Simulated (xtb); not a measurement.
# doublet ZnH2O+ at GFN2-xTB (GBSA ether, hydrogen mass 1 u, md dump 10 fs, md scc accuracy 0.5, md temperature 100 K)

Aim: a short trajectory of doublet ZnH2O+. Input form: a Python script.

The results are computed with xtb 6.7.1.

6 further runs of the same task are left out: 1 that didn't finish, 5 set aside as unsound or not needed.

## (1) Starting point

The species is ZnH2O+ (4 atoms), meant as a doublet with charge +1. SMILES of the parent species: `[OH][ZnH]`. Geometry: embedded from SMILES. That shape belongs to the parent species and isn't relaxed for this state. The run starts from this shape.

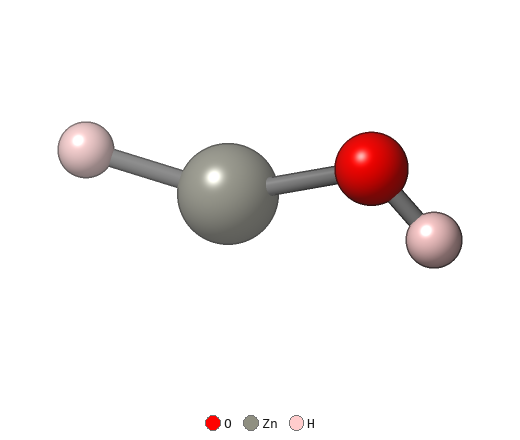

Viewed from a chosen angle; oxygen red, zinc grey, hydrogen pink.

## (2) A short trajectory at GFN2-xTB (GBSA ether, hydrogen mass 1 u, md dump 10 fs, md scc accuracy 0.5, md temperature 100 K)

xtb.inp reads:

```
$md
   temp=100
   time=0.2
   step=1
   dump=10
   hmass=1
   shake=0
   sccacc=0.5
$end
```

embedded.xyz reads:

```xyz
4

O     -0.990313    0.404065    0.331566
Zn     0.601194   -0.202822    0.813623
H     -1.747711   -0.244406    0.378704
H      2.136830    0.043164    0.619658
```

run_xtb.py reads:

```python
import subprocess
from rdkit import Chem
from rdkit.Chem import AllChem

mol = Chem.AddHs(Chem.MolFromSmiles("[OH][ZnH]"))
AllChem.EmbedMolecule(mol, randomSeed=857)
AllChem.MMFFOptimizeMolecule(mol)
Chem.MolToXYZFile(mol, "embedded.xyz")
run = subprocess.run(["xtb", "embedded.xyz", "--input", "xtb.inp", "--gfn", "2", "--gbsa", "ether", "--md", "-c", "1", "--uhf", "1"], capture_output=True, text=True)
print(run.stdout)
```

Started as:

```console
python run_xtb.py
```

Log:

```text
* xtb version 6.7.1
[...]
      * Solvation model:               GBSA
        Solvent                        ether
[...]
        Solvent mass                       7.4120E+01 g/mol
[...]
          :  # basis functions                  10          :
[...]
          :  # electrons                         9          :
[...]
          :  Hamiltonian                  GFN2-xTB          :
[...]
          :  net charge                          1          :
          :  unpaired electrons                  1          :
[...]
   *** convergence criteria satisfied after 12 iterations ***
[...]
         ::                     SUMMARY                     ::
         :::::::::::::::::::::::::::::::::::::::::::::::::::::
         :: total energy              -5.146235840175 Eh    ::
         :: w/o Gsasa/hb/shift        -5.129087780264 Eh    ::
         :: gradient norm              0.025324330911 Eh/a0 ::
         :: HOMO-LUMO gap              5.411719263717 eV    ::
         ::.................................................::
         :: SCC energy                -5.162576801725 Eh    ::
         :: -> isotropic ES            0.199557443723 Eh    ::
         :: -> anisotropic ES         -0.009404164383 Eh    ::
         :: -> anisotropic XC          0.000485186081 Eh    ::
         :: -> dispersion             -0.000561515714 Eh    ::
         :: -> Gsolv                  -0.104968182695 Eh    ::
         ::    -> Gelec               -0.087820122784 Eh    ::
         ::    -> Gsasa               -0.004252865120 Eh    ::
         ::    -> Ghb                 -0.016629876554 Eh    ::
         ::    -> Gshift               0.003734681763 Eh    ::
[...]
         5        1.0000           -0.5515062             -15.0072 (HOMO)
         6                         -0.3526292              -9.5955 (LUMO)
[...]
     #   Z          covCN         q      C6AA      α(0)
     1   8          1.534    -0.313    19.327     5.930
     2  30          1.604     0.379   120.525    21.445
     3   1          0.801     0.482     0.360     0.943
     4   1          0.867     0.453     0.393     0.982
[...]
     #   Z sym  total        # sym  WBO       # sym  WBO       # sym  WBO
 ---------------------------------------------------------------------------
     1   8      1.994 --     2      1.070     3      0.749     4      0.175
     2  30      1.630 --     1      1.070     4      0.542
     3   1      0.768 --     1      0.749
     4   1      0.718 --     2      0.542     1      0.175
 ---------------------------------------------------------------------------
[...]
molecular dipole:
                 x           y           z       tot (Debye)
 q only:        1.256      -0.570       1.261
   full:        1.073      -0.857       1.473       5.118
molecular quadrupole (traceless):
[...]
          | TOTAL ENERGY               -5.146235840175 Eh   |
          | GRADIENT NORM               0.025324330911 Eh/α |
          | HOMO-LUMO GAP               5.411719263717 eV   |
           -------------------------------------------------
[...]
```

It took 0.34 s on 1 thread of Arm Neoverse V1, shared host.

Steps, from the record of the run:

```csv
step,potential energy change (eV)
0,0.0000
1,-0.0033
2,-0.0222
3,-0.0207
4,-0.0189
5,-0.0121
6,0.0718
7,0.0596
8,0.0129
9,0.0192
10,-0.0552
11,-0.0579
12,0.0036
13,0.0025
14,0.0627
15,-0.0076
16,-0.0079
17,0.0343
18,-0.0443
19,-0.0325
```

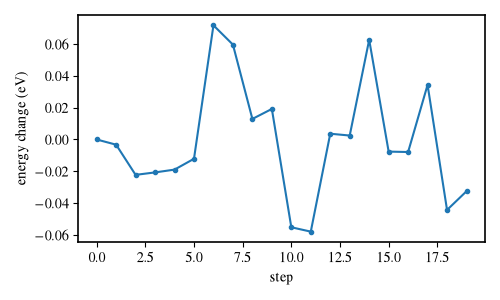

Energy along the run.

## (3) Results

At GFN2-xTB (GBSA ether, hydrogen mass 1 u, md dump 10 fs, md scc accuracy 0.5, md temperature 100 K):

```
                          quantity        value
potential energy of the last frame  -5.14743 Eh
```
